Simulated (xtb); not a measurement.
# Single-point calculation of C$_{4}$H$_{10}$Cl$_{3}$NSn

- system: C$_{4}$H$_{10}$Cl$_{3}$NSn, SMILES CC(C)(C)[NH][Sn]([Cl])([Cl])[Cl]
- method: GFN1-xTB (xtb 6.7.1)

The geometry comes from this level: PBE0-D4/def2-TZVP.

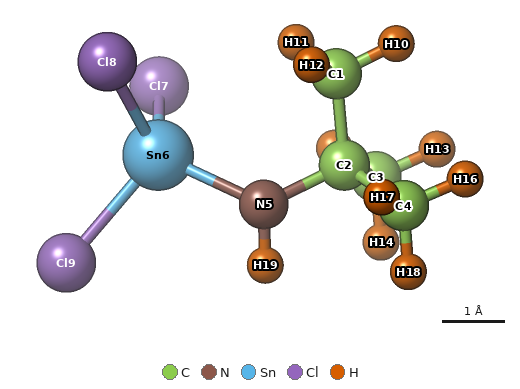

*The structure as given in the input (ball-and-stick view, seen at a tilt; atoms are numbered from 1 in the order of the input). Sticks mark near contacts.*

Bond lengths as drawn: Cl–Sn 2.30 to 2.32 Å, C–C 1.52 to 1.53 Å, C–H 1.09 to 1.10 Å, C–N 1.47 Å, H–N 1.01 Å and N–Sn 1.99 Å.

**Summary**

- outcome: converged
- electrons treated: 56
- total energy: −32.412221 hartree
- dispersion energy: −0.011629 hartree
- basis functions: 80
- HOMO: −11.57 eV
- LUMO: −8.99 eV
- dipole moment: 4.51 D
- hardware: 1 thread of Intel Xeon @ 2.70GHz, 189 GiB of memory available, shared host
- peak memory: 0.071 GiB

**Remarks**

Settings chosen away from the usual ones: method = gfn1-xtb; task = energy; x = {"max_iter": 40}.

**Input (geom.xyz)**
```
19

C     -1.03940000    -1.07840000    -0.09730000
C      0.10530000    -0.28120000     0.50900000
C     -0.44000000     0.81060000     1.42620000
C      1.02180000    -1.21310000     1.29770000
N      0.91470000     0.27950000    -0.58290000
Sn     0.12880000     1.11920000    -2.20740000
Cl    -1.78520000     2.39570000    -1.93340000
Cl    -0.41360000    -0.45490000    -3.79430000
Cl     1.77670000     2.47860000    -3.07150000
H     -1.61440000    -1.57460000     0.68630000
H     -1.73900000    -0.42970000    -0.63770000
H     -0.66460000    -1.83800000    -0.78600000
H     -1.00880000     0.37960000     2.25400000
H      0.37750000     1.39880000     1.85220000
H     -1.09870000     1.48840000     0.87790000
H      0.48110000    -1.66970000     2.13010000
H      1.40940000    -2.00320000     0.65260000
H      1.87050000    -0.66210000     1.71220000
H      1.67600000     0.84990000    -0.23100000
```

**File xcontrol**
```
$chrg 0
$spin 0
$end
```

Run as:
```bash
xtb geom.xyz --scc --iterations 40 --input xcontrol --gfn 1 > xtb.out
```

**Output**
```
* xtb version 6.7.1
   ID    Z sym.   atoms
    1    6 C      1-4
    2    7 N      5
    3   50 Sn     6
    4   17 Cl     7-9
    5    1 H      10-19

           -------------------------------------------------
          |                Calculation Setup                |
           -------------------------------------------------

          program call               : xtb geom.xyz --scc --iterations 40 --input xcontrol --gfn 1
          coordinate file            : geom.xyz
          omp threads                :                     1

           -------------------------------------------------
          |                 G F N 1 - x T B                 |
           -------------------------------------------------

      * Hamiltonian:
        H0-scaling (s, p, d)           1.850000    2.250000    2.000000
        zeta-weighting                 0.000000
      * Dispersion:
        s8                             2.400000
        a1                             0.630000
        a2                             5.000000
        s9                             0.000000
      * Repulsion:
        kExp                           1.500000
        rExp                           1.000000
      * Coulomb:
        alpha                          2.000000
        third order                    atomic
        anisotropic                    false
      * Halogen bond correction:
        rad-scale                      1.300000
        damping                        0.440000

          ...................................................
          :                      SETUP                      :
          :.................................................:
          :  # basis functions                  80          :
          :  # atomic orbitals                  76          :
          :  # shells                           42          :
          :  # electrons                        56          :
          :  # halogen bonds                     3          :
          :  max. iterations                    40          :
          :  Hamiltonian                  GFN1-xTB          :
          :  restarted?                      false          :
          :  GBSA solvation                  false          :
          :  PC potential                    false          :
          :  electronic temp.          300.0000000     K    :
          :  accuracy                    1.0000000          :
          :  -> integral cutoff          0.2500000E+02      :
          :  -> integral neglect         0.1000000E-07      :
          :  -> SCF convergence          0.1000000E-05 Eh   :
          :  -> wf. convergence          0.2000000E-04 e    :
          :  Broyden damping             0.4000000          :
          :  net charge                          0          :
          :  unpaired electrons                  0          :
          ...................................................

 iter      E             dE          RMSdq      gap      omega  full diag
   1    -32.5486100 -0.325486E+02  0.688E+00    2.19       0.0  T
   2    -32.6208214 -0.722113E-01  0.433E+00    2.99       1.0  T
   3    -32.5968139  0.240074E-01  0.136E+00    2.06       1.0  T
   4    -32.6285572 -0.317432E-01  0.302E-01    2.70       1.0  T
   5    -32.6298586 -0.130139E-02  0.498E-02    2.58       1.0  T
   6    -32.6298700 -0.114830E-04  0.800E-03    2.57       2.9  T
   7    -32.6298706 -0.583296E-06  0.270E-03    2.58       8.5  T
   8    -32.6298707 -0.417402E-07  0.662E-04    2.58      34.6  T
   9    -32.6298707 -0.256392E-08  0.124E-04    2.58     184.8  T
  10    -32.6298707  0.360316E-10  0.106E-04    2.58     217.2  T

   *** convergence criteria satisfied after 10 iterations ***

         #    Occupation            Energy/Eh            Energy/eV
      -------------------------------------------------------------
         1        2.0000           -0.9739700             -26.5031
       ...           ...                  ...                  ...
        22        2.0000           -0.4782072             -13.0127
        23        2.0000           -0.4777533             -13.0003
        24        2.0000           -0.4714131             -12.8278
        25        2.0000           -0.4707738             -12.8104
        26        2.0000           -0.4692795             -12.7697
        27        2.0000           -0.4678142             -12.7299
        28        2.0000           -0.4251533             -11.5690 (HOMO)
        29                         -0.3304160              -8.9911 (LUMO)
        30                         -0.1588768              -4.3233
        31                         -0.1507098              -4.1010
        32                         -0.1383720              -3.7653
        33                         -0.1295934              -3.5264
       ...                                ...                  ...
        76                          0.8685156              23.6335
      -------------------------------------------------------------
                  HL-Gap            0.0947374 Eh            2.5779 eV
             Fermi-level           -0.3777846 Eh          -10.2800 eV

 SCC (total)                   0 d,  0 h,  0 min,  0.041 sec
 SCC setup                      ...        0 min,  0.000 sec (  0.375%)
 Dispersion                     ...        0 min,  0.000 sec (  0.190%)
 classical contributions        ...        0 min,  0.000 sec (  0.095%)
 integral evaluation            ...        0 min,  0.010 sec ( 25.212%)
 iterations                     ...        0 min,  0.011 sec ( 25.900%)
 molecular gradient             ...        0 min,  0.019 sec ( 47.285%)
 printout                       ...        0 min,  0.000 sec (  0.899%)

         :::::::::::::::::::::::::::::::::::::::::::::::::::::
         ::                     SUMMARY                     ::
         :::::::::::::::::::::::::::::::::::::::::::::::::::::
         :: total energy             -32.412220507403 Eh    ::
         :: gradient norm              0.039077015738 Eh/a0 ::
         :: HOMO-LUMO gap              2.577934797687 eV    ::
         ::.................................................::
         :: SCC energy               -32.629870665330 Eh    ::
         :: -> electrostatic           0.016487567206 Eh    ::
         :: repulsion energy           0.229279383968 Eh    ::
         :: dispersion energy         -0.011629226041 Eh    ::
         :: halogen bond corr.         0.000000000000 Eh    ::
         :: add. restraining           0.000000000000 Eh    ::
         :: total charge              -0.000000000000 e     ::
         :::::::::::::::::::::::::::::::::::::::::::::::::::::

           -------------------------------------------------
          |                Property Printout                |
           -------------------------------------------------

    * Orbital Energies and Occupations

         #    Occupation            Energy/Eh            Energy/eV
      -------------------------------------------------------------
         1        2.0000           -0.9739700             -26.5031
       ...           ...                  ...                  ...
        16        2.0000           -0.5087587             -13.8440
        17        2.0000           -0.5038932             -13.7116
        18        2.0000           -0.5022287             -13.6663
        19        2.0000           -0.4965203             -13.5110
        20        2.0000           -0.4913166             -13.3694
        21        2.0000           -0.4861514             -13.2289
        22        2.0000           -0.4782072             -13.0127
        23        2.0000           -0.4777533             -13.0003
        24        2.0000           -0.4714131             -12.8278
        25        2.0000           -0.4707738             -12.8104
        26        2.0000           -0.4692795             -12.7697
        27        2.0000           -0.4678142             -12.7299
        28        2.0000           -0.4251533             -11.5690 (HOMO)
        29                         -0.3304160              -8.9911 (LUMO)
        30                         -0.1588768              -4.3233
        31                         -0.1507098              -4.1010
        32                         -0.1383720              -3.7653
        33                         -0.1295934              -3.5264
        34                         -0.1254148              -3.4127
        35                         -0.1205427              -3.2801
        36                         -0.0940975              -2.5605
        37                         -0.0843838              -2.2962
        38                         -0.0721489              -1.9633
        39                         -0.0679835              -1.8499
       ...                                ...                  ...
        76                          0.8685156              23.6335
      -------------------------------------------------------------
                  HL-Gap            0.0947374 Eh            2.5779 eV
             Fermi-level           -0.3777846 Eh          -10.2800 eV

  Mulliken/CM5 charges         n(s)   n(p)   n(d)
     1C    -0.10292 -0.24404   1.021  3.082  0.000
     2C     0.16222  0.18183   1.067  2.771  0.000
     3C    -0.11189 -0.25417   1.021  3.091  0.000
     4C    -0.09803 -0.23961   1.018  3.080  0.000
     5N    -0.38759 -0.75012   1.523  3.865  0.000
     6Sn    0.39482  0.49588   1.889  1.250  0.465
     7Cl   -0.13855 -0.14576   1.947  5.199 -0.008
     8Cl   -0.11173 -0.11828   1.945  5.175 -0.008
     9Cl   -0.12861 -0.13459   1.946  5.191 -0.008
    10H     0.03295  0.08617   0.967  0.000  0.000
    11H     0.03626  0.09333   0.964  0.000  0.000
    12H     0.03889  0.09502   0.961  0.000  0.000
    13H     0.03494  0.08769   0.965  0.000  0.000
    14H     0.03147  0.08582   0.969  0.000  0.000
    15H     0.03638  0.09198   0.964  0.000  0.000
    16H     0.03495  0.08787   0.965  0.000  0.000
    17H     0.03953  0.09479   0.960  0.000  0.000
    18H     0.03267  0.08740   0.967  0.000  0.000
    19H     0.20424  0.39879   0.796  0.000  0.000

Wiberg/Mayer (AO) data.
largest (>0.10) Wiberg bond orders for each atom

 ---------------------------------------------------------------------------
     #   Z sym  total        # sym  WBO       # sym  WBO       # sym  WBO
 ---------------------------------------------------------------------------
     1   6 C    3.995 --     2 C    1.008    12 H    0.987    10 H    0.983
                            11 H    0.980
     2   6 C    3.953 --     1 C    1.008     3 C    0.998     4 C    0.985
                             5 N    0.956
     3   6 C    3.995 --     2 C    0.998    14 H    0.985    15 H    0.985
                            13 H    0.984
     4   6 C    3.973 --     2 C    0.985    18 H    0.985    17 H    0.985
                            16 H    0.983
     5   7 N    3.125 --     2 C    0.956    19 H    0.948     6 Sn   0.637
                             7 Cl   0.192     9 Cl   0.168     8 Cl   0.165
     6  50 Sn   3.073 --     8 Cl   0.834     9 Cl   0.829     7 Cl   0.786
                             5 N    0.637
     7  17 Cl   1.260 --     6 Sn   0.786     5 N    0.192     8 Cl   0.133
                             9 Cl   0.124
     8  17 Cl   1.283 --     6 Sn   0.834     5 N    0.165     7 Cl   0.133
                             9 Cl   0.132
     9  17 Cl   1.268 --     6 Sn   0.829     5 N    0.168     8 Cl   0.132
                             7 Cl   0.124
    10   1 H    1.005 --     1 C    0.983
    11   1 H    1.006 --     1 C    0.980
    12   1 H    1.005 --     1 C    0.987
    13   1 H    1.003 --     3 C    0.984
    14   1 H    1.005 --     3 C    0.985
    15   1 H    1.010 --     3 C    0.985
    16   1 H    1.000 --     4 C    0.983
    17   1 H    1.006 --     4 C    0.985
    18   1 H    1.004 --     4 C    0.985
    19   1 H    0.965 --     5 N    0.948
 ---------------------------------------------------------------------------

Topologies differ in total number of bonds
Writing topology from bond orders to xtbtopo.mol

 dipole moment from electron density (au)
     X       Y       Z
   0.3782  -0.3861   1.6918  total (Debye):    4.514

           -------------------------------------------------
          | TOTAL ENERGY              -32.412220507403 Eh   |
          | GRADIENT NORM               0.039077015738 Eh/α |
          | HOMO-LUMO GAP               2.577934797687 eV   |
           -------------------------------------------------

------------------------------------------------------------------------
------------------------------------------------------------------------
 total:
 *  cpu-time:     0 d,  0 h,  0 min,  0.056 sec
 * ratio c/w:     0.999 speedup
 SCF:
 *  cpu-time:     0 d,  0 h,  0 min,  0.041 sec
 * ratio c/w:     0.999 speedup
```

**Standard error**
```
normal termination of xtb
```
